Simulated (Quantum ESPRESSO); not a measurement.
# LiCl (Fm-3m): phonons by linear response

Wanted: phonon bands, density of states and zone-centre response of LiCl (Fm-3m).

Method: DFT LDA, scalar-relativistic, plane waves, PseudoDojo norm-conserving pseudopotentials, in Quantum ESPRESSO 7.5.

The database entry behind the starting cell differs from later determinations by our own check (0.1 to 0.3 % short, probably kX units), so it need not match the best structure at ambient conditions.

## (1) Starting point

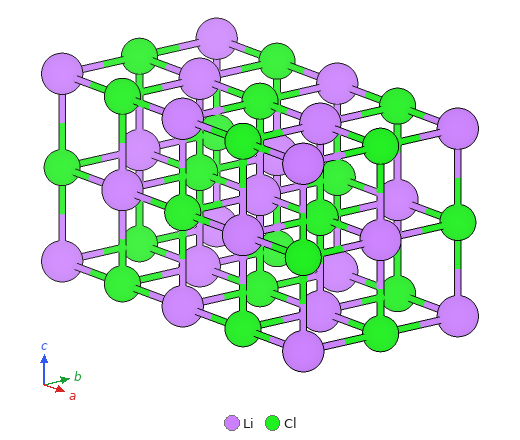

The starting structure, seen from a free direction (lithium purple, chlorine green). 2×1×1 cells are drawn. This picture shows the conventional cell, with its axes. Some periodic images of atoms are drawn too.

## (2) A probe with smearing

Before anything dear is run, a loose run with smearing shows whether this is a metal and how far the cell is from rest.

probe.in

```
&control
   calculation = 'scf'
   prefix = 'x'
   outdir = './tmp'
   pseudo_dir = './pseudo'
   tprnfor = .true.
   tstress = .true.
   verbosity = 'high'
/
&system
   ibrav = 2
   celldm(1) = 9.69342575
   nat = 2
   ntyp = 2
   ecutwfc = 81.0
   occupations = 'smearing'
   smearing = 'gaussian'
   degauss = 0.01
/
&electrons
   conv_thr = 1.0d-07
   mixing_beta = 0.7
   electron_maxstep = 100
/
ATOMIC_SPECIES
 Li      6.9400  Li.upf
 Cl     35.4500  Cl.upf
ATOMIC_POSITIONS crystal
 Li     0.000000000   0.000000000   0.000000000
 Cl     0.500000000   0.500000000   0.500000000
K_POINTS automatic
 6 6 6 0 0 0
```

Command:

```bash
OMP_NUM_THREADS=1 mpirun -n 4 pw.x -nk 4 -in probe.in > probe.out
```

The program printed:

```text
[banners, grids, parts of the stress and lines that vanish by symmetry left out]
Program PWSCF v.7.5
     bravais-lattice index     =            2
     lattice parameter (alat)  =       9.6934  a.u.
[...]
kinetic-energy cutoff     =      81.0000  Ry
     charge density cutoff     =     324.0000  Ry
     scf convergence threshold =      1.0E-07
[...]
Exchange-correlation= SLA  PW   NOGX NOGC
                           (   1   4   0   0   0   0   0)
[...]
48 Sym. Ops., with inversion, found
[...]
(     0          1          0      )
                  (     0          0          1      )
[...]
(  0.0000000  1.0000000  0.0000000 )
                  (  0.0000000  0.0000000  1.0000000 )
[...]
(     1          0         -1      )
                  (     0          0         -1      )
[...]
(  0.0000000 -1.0000000  0.0000000 )
[...]
(     0          1         -1      )
                  (     0          1          0      )
[...]
( -1.0000000  0.0000000  0.0000000 )
                  (  0.0000000  1.0000000  0.0000000 )
[...]
number of k points=    16  Gaussian smearing, width (Ry)=  0.0100
[...]
End of self-consistent calculation
[...]
the Fermi energy is     5.5086 ev
!    total energy              =     -47.30669293 Ry
[...]
convergence has been achieved in   5 iterations
[...]
atom    1 type  1   force =     0.00000000    0.00000000    0.00000000
     atom    2 type  2   force =     0.00000000    0.00000000    0.00000000
[...]
Total force =     0.000000     Total SCF correction =     0.000000
[...]
total   stress  (Ry/bohr**3)                   (kbar)     P=      -32.75
[...]
XML data file, charge density, pseudopotentials, collected wavefunctions

   JOB DONE.
```

Run time: 1.8 s. Hardware: 4 MPI ranks of Arm Neoverse V2, shared host; 6.6 s of CPU time.

This step gave:

```
volume per atom   : 16.87 Å³
pressure          : -3.275 GPa
gap on the k-mesh : 5.988 eV
```

A gap of 6.0 eV opens on this mesh, so the crystal is taken as an insulator; the start stands at -3.3 GPa.

## (3) Relaxation

The relaxation runs at a cutoff a fifth above that of the response, since stress converges more slowly with the basis than frequencies do. Forces and stress are brought to rest with tight thresholds.

relax.in

```
&control
   calculation = 'vc-relax'
   prefix = 'x'
   outdir = './tmp'
   pseudo_dir = './pseudo'
   tprnfor = .true.
   tstress = .true.
   forc_conv_thr = 2.0d-05
   etot_conv_thr = 1.0d-07
   nstep = 40
/
&system
   ibrav = 2
   celldm(1) = 9.69342575
   nat = 2
   ntyp = 2
   ecutwfc = 97
   occupations = 'fixed'
   nbnd = 7
/
&electrons
   conv_thr = 1.0d-11
   mixing_beta = 0.7
   electron_maxstep = 100
/
&ions
/
&cell
   press_conv_thr = 0.2
/
ATOMIC_SPECIES
 Li      6.9400  Li.upf
 Cl     35.4500  Cl.upf
ATOMIC_POSITIONS crystal
 Li     0.000000000   0.000000000   0.000000000
 Cl     0.500000000   0.500000000   0.500000000
K_POINTS automatic
 8 8 8 0 0 0
```

Command:

```bash
OMP_NUM_THREADS=1 mpirun -n 4 pw.x -nk 4 -in relax.in > relax.out
```

The program printed:

```text
[banners, grids, parts of the stress and lines that vanish by symmetry left out]
[banner, memory and clock lines left out]
Program PWSCF v.7.5

[...]
kinetic-energy cutoff     =      97.0000  Ry
     charge density cutoff     =     388.0000  Ry
     scf convergence threshold =      1.0E-11
[...]
energy convergence thresh.=      1.0E-07
     force convergence thresh. =      2.0E-05
     press convergence thresh. =      2.0E-01
     Exchange-correlation= SLA  PW   NOGX NOGC
                           (   1   4   0   0   0   0   0)
[...]
48 Sym. Ops., with inversion, found
[...]
number of k points=    29
[...]
End of self-consistent calculation
[...]
highest occupied, lowest unoccupied level (ev):     1.4562    7.4449
!    total energy              =     -47.30671477 Ry
[...]
convergence has been achieved in   8 iterations
[...]
atom    1 type  1   force =     0.00000000    0.00000000    0.00000000
     atom    2 type  2   force =     0.00000000   -0.00000000    0.00000000
     Total force =     0.000000     Total SCF correction =     0.000000
[...]
total   stress  (Ry/bohr**3)                   (kbar)     P=      -32.40
[...]
number of bfgs steps    =   0
[...]
CELL_PARAMETERS (alat=  9.69342575)
[...]
ATOMIC_POSITIONS (crystal)
Li               0.0000000000        0.0000000000        0.0000000000
Cl               0.5000000000        0.5000000000        0.5000000000
[...]
New effective cutoffs (rho, wfc):  392.10   98.05
[...]
End of self-consistent calculation
[...]
highest occupied, lowest unoccupied level (ev):     1.6002    7.6853
!    total energy              =     -47.30748263 Ry
[...]
convergence has been achieved in   5 iterations
[...]
atom    1 type  1   force =     0.00000000    0.00000000   -0.00000000
     atom    2 type  2   force =     0.00000000   -0.00000000    0.00000000
     Total force =     0.000000     Total SCF correction =     0.000000
[...]
total   stress  (Ry/bohr**3)                   (kbar)     P=      -27.92
[...]
number of bfgs steps    =   1
[...]
WARNING: bfgs curvature condition failed, Theta= 0.938
[...]
CELL_PARAMETERS (alat=  9.69342575)
[...]
ATOMIC_POSITIONS (crystal)
Li              -0.0000000000        0.0000000000        0.0000000000
Cl               0.5000000000        0.5000000000        0.5000000000
[...]
New effective cutoffs (rho, wfc):  398.70   99.70
[...]
End of self-consistent calculation
[...]
highest occupied, lowest unoccupied level (ev):     1.8235    8.0589
!    total energy              =     -47.30839601 Ry
[...]
convergence has been achieved in   7 iterations
[...]
atom    1 type  1   force =     0.00000000    0.00000000    0.00000000
     atom    2 type  2   force =     0.00000000    0.00000000   -0.00000000
     Total force =     0.000000     Total SCF correction =     0.000000
[...]
total   stress  (Ry/bohr**3)                   (kbar)     P=      -20.46
[...]
number of bfgs steps    =   2
[...]
CELL_PARAMETERS (alat=  9.69342575)
[...]
ATOMIC_POSITIONS (crystal)
[...]
New effective cutoffs (rho, wfc):  408.91  102.25
[...]
End of self-consistent calculation
[...]
number of bfgs steps    =   3
[...]
CELL_PARAMETERS (alat=  9.69342575)
[...]
ATOMIC_POSITIONS (crystal)
[...]
New effective cutoffs (rho, wfc):  414.57  103.67
[...]
End of self-consistent calculation
[...]
highest occupied, lowest unoccupied level (ev):     2.3734    8.8684
!    total energy              =     -47.30927469 Ry
[...]
convergence has been achieved in   6 iterations
[...]
atom    1 type  1   force =     0.00000000    0.00000000    0.00000000
     atom    2 type  2   force =     0.00000000    0.00000000    0.00000000
     Total force =     0.000000     Total SCF correction =     0.000000
[...]
total   stress  (Ry/bohr**3)                   (kbar)     P=        0.78
[...]
number of bfgs steps    =   4
[...]
CELL_PARAMETERS (alat=  9.69342575)
[...]
ATOMIC_POSITIONS (crystal)
[...]
New effective cutoffs (rho, wfc):  414.02  103.53
[...]
End of self-consistent calculation
[...]
highest occupied, lowest unoccupied level (ev):     2.3543    8.8475
!    total energy              =     -47.30927573 Ry
[...]
convergence has been achieved in   5 iterations
[...]
atom    1 type  1   force =     0.00000000    0.00000000    0.00000000
     atom    2 type  2   force =     0.00000000    0.00000000    0.00000000
     Total force =     0.000000     Total SCF correction =     0.000000
[...]
total   stress  (Ry/bohr**3)                   (kbar)     P=       -0.02
[...]
number of bfgs steps    =   5
[...]
small trust_radius: resetting bfgs history
[...]
CELL_PARAMETERS (alat=  9.69342575)
[...]
ATOMIC_POSITIONS (crystal)
[...]
New effective cutoffs (rho, wfc):  414.03  103.53
[...]
End of self-consistent calculation
[...]
highest occupied, lowest unoccupied level (ev):     2.3544    8.8476
!    total energy              =     -47.30927573 Ry
[...]
convergence has been achieved in   3 iterations
[...]
atom    1 type  1   force =     0.00000000    0.00000000   -0.00000000
     atom    2 type  2   force =    -0.00000000   -0.00000000   -0.00000000
     Total force =     0.000000     Total SCF correction =     0.000000
[...]
total   stress  (Ry/bohr**3)                   (kbar)     P=       -0.02
[...]
bfgs converged in   7 scf cycles and   6 bfgs steps
[...]
End of BFGS Geometry Optimization
     Final enthalpy           =     -47.3092757303 Ry
     File ./tmp/x.bfgs deleted, as requested
[...]
CELL_PARAMETERS (alat=  9.69342575)
[...]
ATOMIC_POSITIONS (crystal)
Li              -0.0000000000        0.0000000000        0.0000000000
Cl               0.5000000000        0.5000000000        0.5000000000
[...]
Final scf calculation at the relaxed structure.
[...]
kinetic-energy cutoff     =      97.0000  Ry
     charge density cutoff     =     388.0000  Ry
     scf convergence threshold =      1.0E-13
[...]
press convergence thresh. =      2.0E-01
     Exchange-correlation= SLA  PW   NOGX NOGC
                           (   1   4   0   0   0   0   0)
[...]
48 Sym. Ops., with inversion, found
[...]
number of k points=    29
[...]
c_bands:  1 eigenvalues not converged
     c_bands:  1 eigenvalues not converged
     c_bands:  1 eigenvalues not converged
[...]
End of self-consistent calculation
[...]
highest occupied, lowest unoccupied level (ev):     2.3544    8.8476
!    total energy              =     -47.30927506 Ry
[...]
convergence has been achieved in  10 iterations
[...]
atom    1 type  1   force =     0.00000000   -0.00000000    0.00000000
     atom    2 type  2   force =    -0.00000000    0.00000000   -0.00000000
     Total force =     0.000000     Total SCF correction =     0.000000
[...]
total   stress  (Ry/bohr**3)                   (kbar)     P=       -0.03
[...]
XML data file, charge density, pseudopotentials, collected wavefunctions
```

Elapsed: 22 s, on 4 MPI ranks.

Relaxation path:

| step | energy less that of the first step (eV) | largest force (eV/Å) | pressure (GPa) | volume (Å³) |
| --- | --- | --- | --- | --- |
| 1 | 0.0000 | 0.0000 | -3.24 | 33.74 |
| 2 | -0.0104 | 0.0000 | -2.79 | 33.19 |
| 3 | -0.0229 | 0.0000 | -2.05 | 32.37 |
| 4 | -0.0335 | 0.0000 | -0.73 | 31.16 |
| 5 | -0.0348 | 0.0000 | 0.08 | 30.53 |
| 6 | -0.0348 | 0.0000 | 0.00 | 30.59 |
| 7 | -0.0348 | 0.0000 | 0.00 | 30.59 |
| 8 | -0.0348 | 0.0000 | 0.00 | 30.59 |

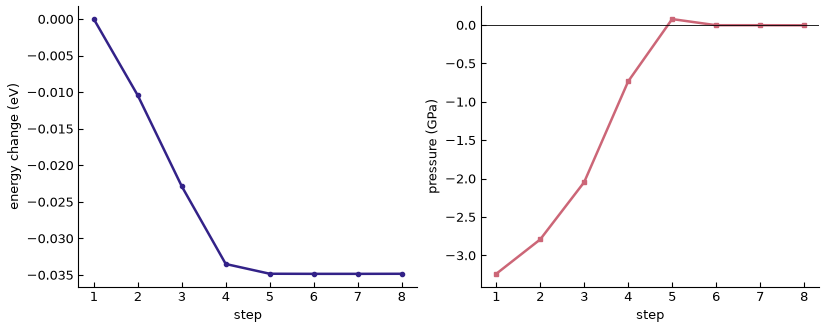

Energy and pressure along the relaxation.

| conventional cell, symmetrised | before | after | change |
| --- | --- | --- | --- |
| a (Å) | 5.130 | 4.964 | -3.2 % |
| b (Å) | 5.130 | 4.964 | -3.2 % |
| c (Å) | 5.130 | 4.964 | -3.2 % |
| volume (Å³/atom) | 16.87 | 15.29 | -9.4 % |

The relaxed structure:

```cif
data_structure
_symmetry_space_group_name_H-M 'P 1'
_symmetry_Int_Tables_number 1
_cell_length_a 3.5104
_cell_length_b 3.5104
_cell_length_c 3.5104
_cell_angle_alpha 60.000
_cell_angle_beta 60.000
_cell_angle_gamma 60.000
_cell_volume 30.59
loop_
_atom_site_label
_atom_site_type_symbol
_atom_site_fract_x
_atom_site_fract_y
_atom_site_fract_z
_atom_site_occupancy
Li1 Li 0.00000 0.00000 0.00000 1
Cl2 Cl 0.50000 0.50000 0.50000 1
```

The last row of the table of steps is pw.x's closing run on a basis chosen anew for the final cell, so its energy can jump.

Numbers from this step:

```yaml
volume_per_atom: 15.29 Å³
pressure: -0.003000 GPa
gap_on_the_k_mesh: 6.493 eV
```

The volume changes by -9.4 % from the cell with which this run began.

## (4) Ground state

The response is built on this ground state, so it is converged far tighter than an energy would need. With a gap, occupations are fixed, which also allows the response to an electric field.

scf.in

```
&control
   calculation = 'scf'
   prefix = 'x'
   outdir = './tmp'
   pseudo_dir = './pseudo'
   tprnfor = .true.
   tstress = .true.
/
&system
   ibrav = 2
   celldm(1) = 9.3813759
   nat = 2
   ntyp = 2
   ecutwfc = 81.0
   occupations = 'fixed'
   nbnd = 7
/
&electrons
   conv_thr = 1.0d-12
   mixing_beta = 0.7
   electron_maxstep = 100
/
ATOMIC_SPECIES
 Li      6.9400  Li.upf
 Cl     35.4500  Cl.upf
ATOMIC_POSITIONS crystal
 Li     0.000000000   0.000000000   0.000000000
 Cl     0.500000000   0.500000000   0.500000000
K_POINTS automatic
 8 8 8 0 0 0
```

Command:

```bash
OMP_NUM_THREADS=1 mpirun -n 4 pw.x -nk 4 -in scf.in > scf.out
```

The program printed:

```text
[banners, grids, parts of the stress and lines that vanish by symmetry left out]
[banner, memory and clock lines left out]
Program PWSCF v.7.5

[...]
kinetic-energy cutoff     =      81.0000  Ry
     charge density cutoff     =     324.0000  Ry
     scf convergence threshold =      1.0E-12
[...]
Exchange-correlation= SLA  PW   NOGX NOGC
                           (   1   4   0   0   0   0   0)
[...]
48 Sym. Ops., with inversion, found
[...]
number of k points=    29
[...]
End of self-consistent calculation
[...]
highest occupied, lowest unoccupied level (ev):     2.3544    8.8476
!    total energy              =     -47.30926665 Ry
[...]
convergence has been achieved in   8 iterations
[...]
atom    1 type  1   force =     0.00000000    0.00000000    0.00000000
     atom    2 type  2   force =     0.00000000    0.00000000    0.00000000
     Total force =     0.000000     Total SCF correction =     0.000000
[...]
total   stress  (Ry/bohr**3)                   (kbar)     P=       -0.03
[...]
XML data file, charge density, pseudopotentials, collected wavefunctions
```

Run time: 2.9 s. Hardware: 4 MPI ranks.

The cell stands at -0.0030 GPa, close enough for phonons.

[end of part 1 of 4]

[Host names and launcher messages were left out of these logs when they were recorded.]

[Logs are printed without paths, hosts, clocks, repeated set-up lines and the standing remarks that a program may print on its own settings, such as how far it seeks lower states.]

[Hosts, paths, dates, database ids (printed as entryN), source tags and the programs' standing remarks are cut or masked in the printed files.]
